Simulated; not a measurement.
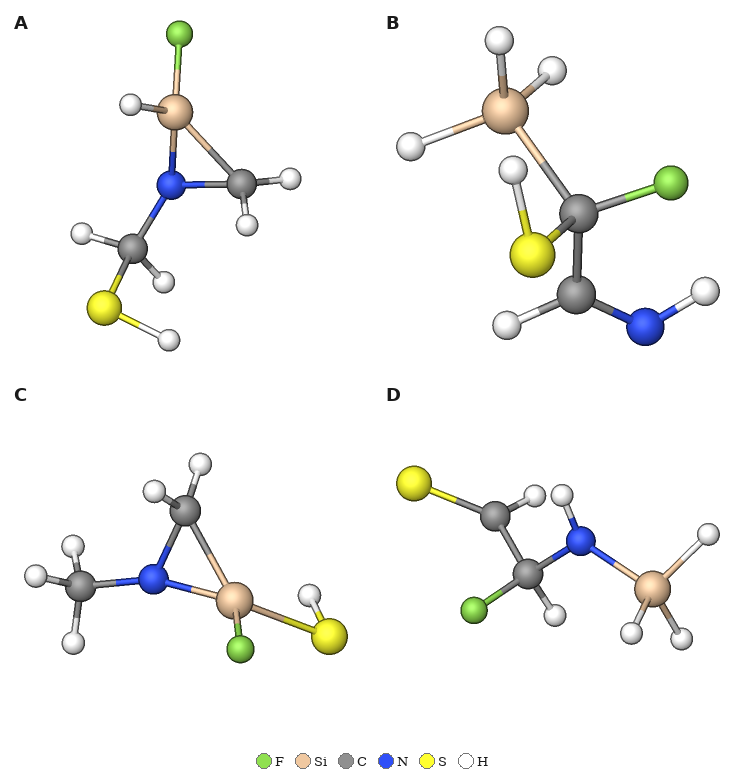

```sh
dft run in.yaml --threads 2 --pin off --events-out ev --progress --plain --max-ram 22528MiB --backend cuda --devices 0, --max-vram 18GiB
```

```yaml
crystal:
  periodic: [false, false, false]
  atoms:
    - {symbol: N, position_ang: [-2.417596, -0.260405, 0.548646]}
    - {symbol: C, position_ang: [-1.385918, 0.396628, 0.251831]}
    - {symbol: C, position_ang: [0.035129, -0.034905, 0.494297]}
    - {symbol: F, position_ang: [0.033244, -1.249474, 1.171117]}
    - {symbol: Si, position_ang: [0.959739, -0.280716, -1.165792]}
    - {symbol: S, position_ang: [0.829751, 1.254569, 1.466298]}
    - {symbol: H, position_ang: [-2.162534, -1.135930, 1.010601]}
    - {symbol: H, position_ang: [-1.488780, 1.364041, -0.246189]}
    - {symbol: H, position_ang: [0.788571, 0.943147, -1.983947]}
    - {symbol: H, position_ang: [0.393922, -1.461435, -1.862344]}
    - {symbol: H, position_ang: [2.392705, -0.495412, -0.843738]}
    - {symbol: H, position_ang: [2.098765, 0.904593, 1.193119]}
basis:
  gaussian: {orbitals: def2-TZVPP}
hamiltonian: {xc: {name: wB97X-V}}
output: {orbitals: {seedname: orbitals}}
```

Which panel shows the molecule in this file?

B. The file holds C2H6FNSSi, `[H]/N=C\[C@@](F)([SiH3])S`.

Run times: 4 timed runs behind this (inputs of 12 atoms) took 6.5 to 56 s of wall time each, on one NVIDIA H100 GPU, with 2 threads of AMD EPYC 7R13. Of these: wB97X-V/def2-TZVPP single point, 6.5 s. The hosts and some GPUs were shared with other jobs. The program was a development build.
